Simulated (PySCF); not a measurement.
**C2LaN2 (charge +1): density, localisation and related maps**

Input

```
mol = gto.M(atom='''
La     0.00000     0.00000    -0.64825
C      1.96838    -0.00000     0.70469
N      2.97733    -0.00000     1.29381
C     -1.96838     0.00000     0.70469
N     -2.97733     0.00000     1.29381''',
    basis={'La': 'def2-SVP', 'C': 'def2-SVP', 'N': 'def2-SVP'},
    ecp={'La': 'def2-SVP'},
    charge=1, spin=0)
mf = dft.RKS(mol, xc='PBE0')
mf.grids.atom_grid = (75, 302)  # f atoms: at least (60, 302), unpruned
mf = mf.density_fit()  # La def2-universal-JKFIT, C def2-universal-JKFIT, N def2-universal-JKFIT
mf.conv_tol = 1e-09; mf.max_cycle = 55
mf.kernel(dm0)
```

Launched as:

```sh
OMP_NUM_THREADS=2 python run.py
```

Core potentials replace the inner electrons of La.

These are results of RKS PBE0, La def2-SVP with ECP46, C def2-SVP, N def2-SVP; non-relativistic Hamiltonian with scalar-relativistic core potentials where named; density fitting in PySCF 2.14.0, not measurements.

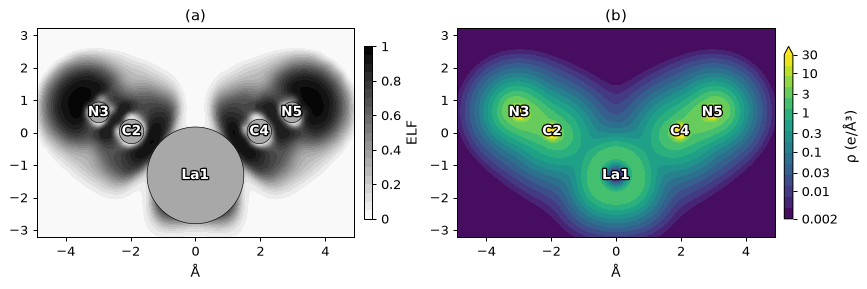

Figure 1. (a) ELF; (b) electron density on the molecular plane. Grey discs cover the atomic cores in the ELF map.

### What does the map show?

- Atoms in the plane: La, C and N.
- C–N (1.17 Å): ρ is about 3.6 e/Å³ halfway; the ELF peaks at about 0.90 between the atoms; a short, multiple covalent bond.
- C–La (2.39 Å): ρ is about 0.57 e/Å³ halfway; the ELF peaks at about 0.95 in the valence shell of C, 0.7 Å from its nucleus, and drops to about 0.35 between the two atoms.
- The ELF also peaks beside N3 and N5, away from the bonds: lone-pair regions.

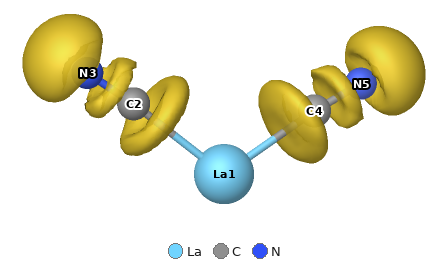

Figure 2. Isosurface of the electron localisation function at 0.8 (yellow), seen at a tilt. Only the valence region is drawn (cores and ρ < 0.01 e/Å³ removed).

### Identify the bonds, lone pairs and shells in this picture.

The ELF exceeds this value in two regions between bonded C–N atoms (shared pairs), two lobes of the valence shell of C pointing towards La and two lobes on N, pointing away from the bonds (lone pairs).

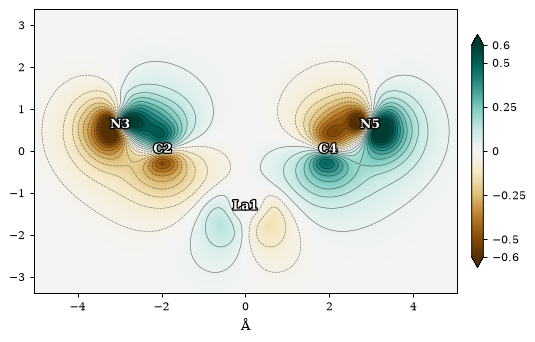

Figure 3. The HOMO−1 on the molecular plane (values in Å⁻³ᐟ²; the overall sign is arbitrary).

### What is the character of this orbital?

By Hirshfeld shares it lies mainly on N3 (about 30 %), N5 (about 30 %), C4 (about 20 %) and C2 (about 20 %); it is symmetric in the molecular plane (an in-plane orbital: σ, lone-pair or in-plane π type). Its energy is −13.82 eV.

Time and hardware: the PySCF run behind this (5 atoms in its input) took 8.1 s on 2 threads of Arm Neoverse V2. The host was shared with other jobs, which can slow a run.
